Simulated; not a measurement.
# CrSe2 (1T monolayer type, one sheet): optics inputs, tried as typed

Which of these optics inputs for CrSe2 (1T monolayer type, one sheet) end well? Each is run as it stands.

Method: plane waves, PAW; the settings change from run to run, as each input shows.

**1. The structure to begin with**

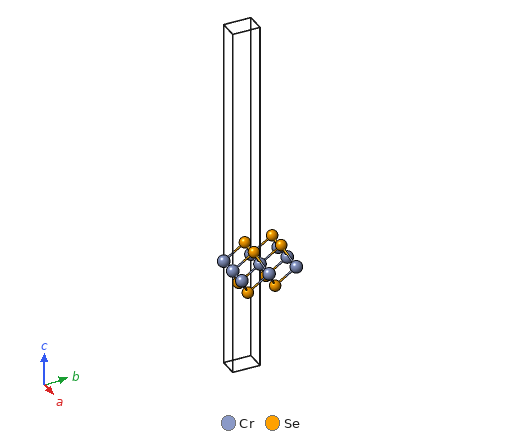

Start, viewed slightly off an axis; chromium light blue, selenium orange. 2×2×1 cells are drawn. Atoms on the faces are drawn again on the opposite ones.

As a file:

```cif
data_structure
_symmetry_space_group_name_H-M 'P 1'
_symmetry_Int_Tables_number 1
_cell_length_a 3.2330
_cell_length_b 3.2330
_cell_length_c 29.9983
_cell_angle_alpha 90.000
_cell_angle_beta 90.000
_cell_angle_gamma 120.000
_cell_volume 271.54
loop_
_atom_site_label
_atom_site_type_symbol
_atom_site_fract_x
_atom_site_fract_y
_atom_site_fract_z
_atom_site_occupancy
Cr1 Cr 0.00000 0.00000 0.30002 1
Se1 Se 0.33333 0.66667 0.35166 1
Se2 Se 0.66667 0.33333 0.24838 1
```

Cell and atoms come from an earlier r2SCAN relaxation. No spin polarisation is used; should the compound be magnetic, its bands and low-energy spectrum would differ. The cell holds one sheet and vacuum, and is periodic in the plane alone; ε, where given, is a mean over the whole height of the cell, so ε₂ and ε₁ − 1 scale inversely with that height and aren't the sheet's own values.

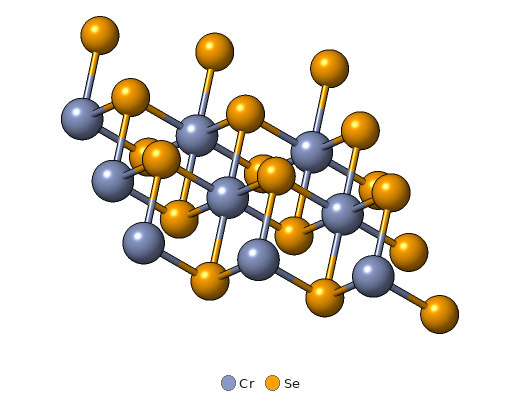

A patch of 3×3 cells of the sheet, seen at a slant, without the cell.

For scale, an earlier run with the standard settings (PBE, 9×9×1, gaussian width 0.1 eV, scissors 0 eV) gave tallest peak of ε₂: 24.4 at 0.15 eV.

**2. Input 1**

Contents of input.yaml:

```yaml
crystal:
  lattice:
    - [3.2330064465, 0.0, 0.0]
    - [-1.6165032233, 2.7998657133, 0.0]
    - [0.0, 0.0, 29.9983486432]
  atoms:
    - { symbol: Cr, position: [0.0, 0.0, 0.3000165145] }
    - { symbol: Se, position: [0.3333333333, 0.6666666667, 0.3516575984] }
    - { symbol: Se, position: [0.6666666667, 0.3333333333, 0.2483754305] }
  periodic: [true, true, false]
kpoints:
  mp_grid: { grid: [6, 6, 1] }
hamiltonian:
  xc: pbe
scf:
  occupations: { method: fermi_dirac, width: 0.02 }
output:
  optics:
    e_range: [0, 10]
    de: 40
    sigma: 0.25
    scissors: 0
    scheme: gaussian
    drude_damping: 0.02
    bands: scf
  write_density: true
  write_potential: true
  elf: true
  volumetric_format: npy
```

Output (excerpt; [...] marks lines left out):

```text
[...]
Pseudopotentials: kind: paw
Pseudopotential: Cr, paw, valence charge 14, recommended cutoff 420 eV (normal), Cr.paw
Pseudopotential: Se, paw, valence charge 16, recommended cutoff 420 eV (normal), Se.paw
Functional definition: PBE
[...]
Crystal: 3 atoms, lattice volume = 271.545 Å³
Basis set: ecut = 420 eV, 5417 PW (Γ)
Bands: 28, of which v1, the nominal top of the filled ones, is band 23 counted from 1 (22 counted from 0)
Symmetry: 12 space group operations
Space group: P-3m1 (ITA 164), of the structure as read, at distance tolerance 6.5e-5 Å
k-points: 7 of 36
[...]
SCF iter   1: F=—  HF=-14316.920573 eV  |F-HF|=—  |Δ(HF+E_count)|=         —  Δρ=2.31e-3  dr2=1.88e-2  ethr=1.77e-3  ⟨swp⟩=13.0  Hψ=1203  notcnv=0
[...]
SCF iter  12: F=-14316.914665 eV  HF=-14316.914665 eV  |F-HF|=1.46e-11  |Δ(HF+E_count)|=  1.09e-11  Δρ=4.83e-9  dr2=1.23e-13  ethr=1.00e-12  ⟨swp⟩=7.9  Hψ=657  notcnv=0
[...]
WARN: The output density's exchange-correlation potential varies sharply where the density is thin. Do not read a vacuum level from v_tot or v_xc, or from such a field of the output density. On a cell that repeats whose density bears no net charge and no dipole along the vacuum's axis use [...]
SCF converged after 12 iterations
Free energy (F): -14316.914665 eV
[...]
E sigma→0 (E₀):  -14316.912422 eV
Entropy (-TS):   -0.004486 eV (-1.495 meV/atom)
Fermi energy:    -4.589794 eV
[...]
--- Band table (eV; the first three rows and the last of 7) ---
[...]
  the weakly bound empty levels are not read free of the cell's end (no_gap_told)
```

Wall time 35 s (1 × NVIDIA H100 80GB HBM3 with 2 threads of AMD EPYC 7R13 (Zen 3), shared host); peak host memory 1.3 GiB.

**Diagnosis.** The run ended without an error, but left no usable result. The energy step is wider than the whole range. Cure: take a step of about 0.05 eV.

**3. Input 2**

Edit input.yaml of step 2 so:

```diff
@@ -13,3 +13,3 @@
 hamiltonian:
-  xc: pbe
+  xc: r2scan
 scf:
@@ -18,9 +18,9 @@
   optics:
-    e_range: [0, 10]
-    de: 40
-    sigma: 0.25
+    e_range: [0, 6]
+    de: 0.2
+    sigma: 0.4
     scissors: 0
-    scheme: gaussian
-    drude_damping: 0.02
-    bands: scf
+    scheme: fermi_dirac
+    drude_damping: 0.05
+    bands: { spectra_wanted_up_to: 6 }
   write_density: true
```

Run with:

```bash
dft run input.yaml --threads 2 --pin off --max-ram 29491MiB --backend cpu --events-out ev --progress --plain --runs-dir out
```

Output:

```text
Engine: dft, x86_64-unknown-linux-gnu
[... 1 set-up line as earlier in the session ...]
Pseudopotential: Cr, paw, valence charge 14, recommended cutoff 500 eV (meta_gga), Cr.paw
Pseudopotential: Se, paw, valence charge 16, recommended cutoff 500 eV (meta_gga), Se.paw
Functional definition: r2SCAN
  parameter k0 = 0.174
  parameter k1 = 0.065
  parameter a1 = 4.9479
  exchange = r2scan_x(k0 = k0, k1 = k1, a1 = a1)
  correlation = r2scan_c
Crystal: 3 atoms, lattice volume = 271.545 Å³
Basis set: ecut = 500 eV, 6847 PW (Γ), exchange–correlation on 96×96×900 points (64 copies of the dense FFT grid, shifted against one another)
Bands: 28, of which v1, the nominal top of the filled ones, is band 23 counted from 1 (22 counted from 0)
[... 2 set-up lines as earlier in the session ...]
k-points: 7 of 36
Non-local potential: Cr, projectors of the file, l = 0: 3, l = 1: 2, l = 2: 3, l = 3: 1
Non-local potential: Se, projectors of the file, l = 0: 2, l = 1: 2, l = 2: 3, l = 3: 1
PAW form: soft (Blöchl's): semilocal exchange-correlation on the pseudo side does not see the compensation charge
PAW frozen core: Cr, regenerated for the run's functional (the file was generated under x = pbe(κ = 0.804, μ = 0.2195149727645171), c = pbe(β = 0.06672455060314922))
PAW frozen core: Se, regenerated for the run's functional (the file was generated under x = pbe(κ = 0.804, μ = 0.2195149727645171), c = pbe(β = 0.06672455060314922))
PAW one-centre angular grid: Cr, 590 points (default); XC on 160 Gauss nodes
PAW one-centre angular grid: Se, 590 points (default); XC on 160 Gauss nodes
Initial density: superposition of atomic densities (neutral atoms: chi_scale 0, normalization atom), corrected by the library's trained network
Initial wavefunctions: pseudopotential atomic-orbital guess
Functional: x = r2scan, c = r2scan; τ floored in thin density (d = 2e-4 eV/Å³)
SCF iter   1: F=—  HF=-14339.775427 eV  |F-HF|=—  |Δ(HF+E_count)|=         —  Δρ=1.01e-2  dr2=4.29e-1  dr2_τ=2.60e-2  ethr=1.77e-3  ⟨swp⟩=13.4  Hψ=1261  notcnv=0
preconditioner: auto → LDOS  [insulator: Δε(μ)=0.578 eV  Ē_g=8.112 eV  σ=0.020 eV  W_gap=0.82  n_scr=18 (ndim 8)  ℏωp=9.6 eV  f_vac=0.770  D(μ)=4.97/eV (n_scr^D=16)  ε∞_Penn≈2.4  β→1.0]
SCF iter   2: F=—  HF=-14339.781478 eV  |F-HF|=—  |Δ(HF+E_count)|=   6.05e-3  Δρ=6.82e-3  dr2=6.54e-2  dr2_τ=5.16e-3  ethr=9.32e-4  ⟨swp⟩=3.3  Hψ=426  notcnv=0
SCF iter   3: F=—  HF=-14339.766079 eV  |F-HF|=—  |Δ(HF+E_count)|=   1.54e-2  Δρ=2.49e-3  dr2=2.53e-2  dr2_τ=1.46e-3  ethr=1.42e-4  ⟨swp⟩=3.6  Hψ=417  notcnv=0
SCF iter   4: F=—  HF=-14339.764871 eV  |F-HF|=—  |Δ(HF+E_count)|=   1.21e-3  Δρ=3.73e-4  dr2=6.29e-4  dr2_τ=1.43e-5  ethr=5.50e-5  ⟨swp⟩=3.0  Hψ=307  notcnv=0
SCF iter   5: F=—  HF=-14339.765108 eV  |F-HF|=—  |Δ(HF+E_count)|=   2.37e-4  Δρ=1.61e-4  dr2=1.73e-4  dr2_τ=5.23e-6  ethr=1.37e-6  ⟨swp⟩=4.3  Hψ=527  notcnv=0
SCF iter   6: F=—  HF=-14339.765114 eV  |F-HF|=—  |Δ(HF+E_count)|=   5.98e-6  Δρ=5.48e-5  dr2=2.17e-5  dr2_τ=1.51e-7  ethr=3.76e-7  ⟨swp⟩=3.0  Hψ=304  notcnv=0
SCF iter   7: F=—  HF=-14339.765104 eV  |F-HF|=—  |Δ(HF+E_count)|=   9.61e-6  Δρ=7.66e-6  dr2=3.95e-7  dr2_τ=5.18e-9  ethr=4.72e-8  ⟨swp⟩=2.4  Hψ=289  notcnv=0
SCF iter   8: F=—  HF=-14339.765101 eV  |F-HF|=—  |Δ(HF+E_count)|=   3.26e-6  Δρ=2.06e-6  dr2=1.63e-8  dr2_τ=2.32e-10  ethr=8.58e-10  ⟨swp⟩=3.9  Hψ=400  notcnv=0
SCF iter   9: F=—  HF=-14339.765101 eV  |F-HF|=—  |Δ(HF+E_count)|=   2.10e-8  Δρ=4.98e-7  dr2=2.72e-9  dr2_τ=1.62e-11  ethr=3.54e-11  ⟨swp⟩=3.9  Hψ=486  notcnv=0
SCF iter  10: F=—  HF=-14339.765101 eV  |F-HF|=—  |Δ(HF+E_count)|=  2.09e-10  Δρ=1.56e-7  dr2=3.35e-10  dr2_τ=1.05e-12  ethr=5.90e-12  ⟨swp⟩=3.0  Hψ=291  notcnv=0
SCF iter  11: F=—  HF=-14339.765101 eV  |F-HF|=—  |Δ(HF+E_count)|=  8.37e-11  Δρ=3.95e-8  dr2=1.36e-11  dr2_τ=1.33e-13  ethr=1.00e-12  ⟨swp⟩=5.7  Hψ=889  notcnv=0
SCF iter  12: F=-14339.765101 eV  HF=-14339.765101 eV  |F-HF|=1.29e-10  |Δ(HF+E_count)|=  3.82e-11  Δρ=1.23e-8  dr2=3.75e-13  dr2_τ=1.04e-14  ethr=1.00e-12  ⟨swp⟩=3.0  Hψ=440  notcnv=0
SCF 1 converged in 12 iterations: F = -14339.765101 eV  dr2 = 3.75e-13
NSCF: frozen V_eff on 7 k-points
Optics k sum: 0 of 7 k-points
[...]
WARN: The output density's exchange-correlation potential varies sharply where the density is thin. Do not read a vacuum level from v_tot or v_xc, or from such a field of the output density. On a cell that repeats whose density bears no net charge and no dipole along the vacuum's axis use v_es (v_loc + v_h of the components); under efield.dipole_correction with no amplitude use v_es + v_field, which holds any external_charges[].barrier, or the levels of the report's work_function block, which leave it out; under a non-zero efield.amplitude the vacuum is tilted and has no level; on a cell that repeats and bears such a dipole with no correction it is tilted too, and efield.dipole_correction with no amplitude gives each side of its ramp a level where efield: is served; in a cell that repeats whose density bears a net charge (total_charge, or a fill off its count) it is curved and has none; of a slab under crystal.periodic whose density bears no net charge use v_es, which has a level on each side, short of where the two are joined; of another it falls or rises all the way out and has none; of a slab beside external_charges read slab_vacuum_level instead, which it has where they leave it neutral. The grid or the basis barely resolves most such structure, and the values can differ between equally converged runs; as a rule a tighter scf.convergence.dr2_threshold does not remove it. Where the density itself ripples (under the LDA too) a higher basis.ecutwfc lessens it. The files hold the spikes' plane waves up to the density's cutoff. Files: v_tot_of_output_density and the like, and their columns of v_z.tsv (output.write_potential); v_xc_of_output_density and the like, and their columns of v_comp_z.tsv (output.write_potential_components). Measured: with its Gaussian average of σ = 0.25 Å subtracted twice, the exchange-correlation potential is over 0.1 eV at 479 of the grid points where the equally averaged density (valence and model cores) is under 1e-3 e/Å³, and 0.230 eV at the most among them, at an averaged density of 9.0e-4 e/Å³. The input density's (outcome.potential() and, of a run that writes arrays, v_tot and v_xc) is over 0.1 eV, so measured, at 488 points of its own thin density, 0.228 eV at the most. See output.write_potential in the manual, Limitations
WARN: output.optics: on 2 of the rows wanted, those up to 6.000 eV, the energy-loss function is not bounded in the bands left out, and is left empty along some axis. In full: what the bands over the 47 summed would add to eps1, eps2 and the energy-loss function is held between a lower and an upper bound (11 Lanczos steps). eps1, eps2 and their loss function (loss_summed_bands) are given on every row as the summed bands alone make them. Along an axis, on a row where the two bounds hold the loss function to about 1 % of the greater of itself and 0.5 % of |1/eps|, its cell (loss_completed) is given, with the completed eps1 and eps2 that it is formed of (a cell that is left empty reads nan in the table and null in the record). The two bounds hold it so along every axis on 28 of the 30 rows up to 6.000 eV; on the other 2, the lowest at 0.200 eV, those cells are left empty along some axis; the steps ended with no row wanted left that a further step could bound, as where the summed bands' own error is too great, or, of a sum inside the cells of its k-points, where these part, or are assumed to part, too far in what the bands left out add (a denser output.optics.nscf_kmesh narrows that). The run works to bound the rows up to 6.000 eV and no higher ones: a peak of the loss function over that energy may be left empty with no warning. To have the run work for it, set output.optics.bands.spectra_wanted_up_to to a higher energy. perfect_screening_sum, loss_f_sum_n_eff and, beside carriers, perfect_screening_limit are those of loss_summed_bands: over the bounded function the two sums would run over rows that are not all bounded, and lack what the bands left out lay past the top of the energy grid. Bounded is said of the bands left out alone, which are those that the basis at basis.ecutwfc holds: it says nothing of that cutoff, of the k-point mesh, of what the sum inside its cells errs by (eps2_relative_error), of the factors of all_electron_strengths, nor of how far the SCF is converged. The bands left out are taken at the k-points, and what their mean over the points' cells stands off that by is in neither bound: the run's estimate of it, which the test of a row counts in, is 0.18 % of |eps| at the most among the values given; where the mean stood off by over 0.5 % the points' spread read 0.1 to 3 times that
SCF converged after 12 iterations
Free energy (F): -14339.765101 eV
Harris-Foulkes:  -14339.765101 eV  (|F-HF|=1.29e-10)
Internal energy: -14339.760440 eV  (E = F + TS)
E sigma→0 (E₀):  -14339.762771 eV
Entropy (-TS):   -0.004661 eV (-1.554 meV/atom)
Fermi energy:    -4.750399 eV
--- Per-component energies (eV) ---
  E_band       = -1727.057704
  E_kinetic    = 581.691117
  E_local      = -131113.246408  (includes V_loc(G=0)·N_el)
  E_nonlocal   = -1110.292316
  E_hartree    = 65068.820607
  E_xc         = -334.233115
  E_vxc        = -411.880306  (∫ρ·V_xc dr)
  E_paw        = -5052.997200  (= ΣΔE_a)
  E_vpaw       = 165.888982  (= ΣTr[D̂ρ^β])
  E_aug_tail   = -0.000170  (compensation charges beyond the density's cutoff)
  E_vtau       = 23.140098  (kinetic-family band-sum trace: ∫τ·v_τ [+ j·A + Jᵃ·Aᵃ] dr)
  E_ewald      = 57624.298911
  E_core_change = -3.801868  (= ΣΔE_core)
  E_smearing   = -0.004661  (= −TS)
  E_closure    = -0.000000  (closes the sum)
  Σ components = -14339.765101   (vs F -14339.765101, Δ=0.00e0)
--- Band table (eV; the first three rows and the last of 7) ---
  k-point 0: bands = ["-79.9183", "-53.8837", "-53.8837", "-53.8821", "-53.8821", "-53.8181", "-53.8181", "-53.8172", "-53.8172", "-53.7921", "-53.7915", "-50.0522", "-50.0522", "-50.0087", "-20.7036", "-19.6316", "-10.9881", "-7.6484", "-7.6484", "-7.5701", "-5.7045", "-5.7045", "-5.5120", "-3.9723", "-3.9723", "-1.6304", "-1.6304", "-0.2522"]
  k-point 1: bands = ["-79.9167", "-53.8832", "-53.8826", "-53.8819", "-53.8806", "-53.8190", "-53.8188", "-53.8176", "-53.8170", "-53.7914", "-53.7907", "-50.0711", "-50.0564", "-50.0037", "-20.2837", "-19.3478", "-10.5252", "-8.8441", "-7.5945", "-7.1956", "-6.7583", "-6.1480", "-5.6752", "-4.4260", "-3.9449", "-2.9566", "-1.9857", "0.3013"]
  k-point 2: bands = ["-79.9135", "-53.8835", "-53.8823", "-53.8785", "-53.8776", "-53.8210", "-53.8200", "-53.8183", "-53.8170", "-53.7898", "-53.7892", "-50.1086", "-50.0649", "-49.9935", "-19.2186", "-18.6796", "-10.3751", "-9.8976", "-9.3093", "-7.7990", "-7.4012", "-6.3194", "-6.0994", "-4.4312", "-4.3598", "-2.7366", "-2.1650", "1.2182"]
  k-point 6: bands = ["-79.9111", "-53.8811", "-53.8786", "-53.8786", "-53.8786", "-53.8205", "-53.8203", "-53.8203", "-53.8182", "-53.7884", "-53.7884", "-50.1039", "-50.1039", "-49.9861", "-18.0901", "-18.0901", "-10.3852", "-10.2489", "-10.2489", "-9.0159", "-8.1780", "-8.1780", "-4.6847", "-4.6847", "-4.6620", "-2.8834", "-2.8834", "1.6344"]
  the weakly bound empty levels are not read free of the cell's end (no_gap_told)
```

Wall time 45 s (2 threads of AMD EPYC 7R13 (Zen 3), shared host); peak memory 1.3 GiB.

optics.tsv begins:

```
# eps2_relative_error = 0.0007
# drude_weight_relative_error = 0.0244
# drude_damping_ev = 5e-2
# drude_plasma_energy_squared_ev2(xx yy zz xy xz yz) = 0.339110 0.339110 0.000000 -0.000000 0.000000 0.000000
# drude_plasma_energy_ev(xx yy zz) = 0.582331 0.582331 0.000000
# f_sum_n_eff(xx yy zz) = 17.975212 17.975212 18.039648 of n_electrons = 46.000000
# n_bands = 47
# n_bands_set_by = photon_energy
# valid_up_to_ev = 9.046383
```

The dielectric function from optics.tsv (yy equals xx), one row in 2:

```tsv
E (eV)	ε₂ xx	ε₂ zz	ε₁ xx	ε₁ zz
0.20	3.74	0.01	1.55	2.66
0.60	4.09	0.03	6.59	2.69
1.00	4.69	0.07	5.19	2.75
1.40	4.78	0.13	3.83	2.84
1.80	4.48	0.22	2.56	2.95
2.20	3.77	0.38	1.72	3.11
2.60	3.14	0.66	1.45	3.29
3.00	2.83	1.13	1.35	3.37
3.40	2.69	1.70	1.19	3.17
3.80	2.58	2.12	0.92	2.66
4.20	2.36	2.21	0.62	2.04
4.60	2.08	2.01	0.37	1.53
5.00	1.73	1.67	0.19	1.27
5.40	1.35	1.40	0.14	1.24
5.80	1.00	1.26	0.21	1.28
```

Tallest peaks of ε₂ (mean of the periodic axes): 4.8 at 1.40 eV. The bands are partly filled, so the low end hangs on the mesh and the damping.

(Continued in part 2 of 2.)
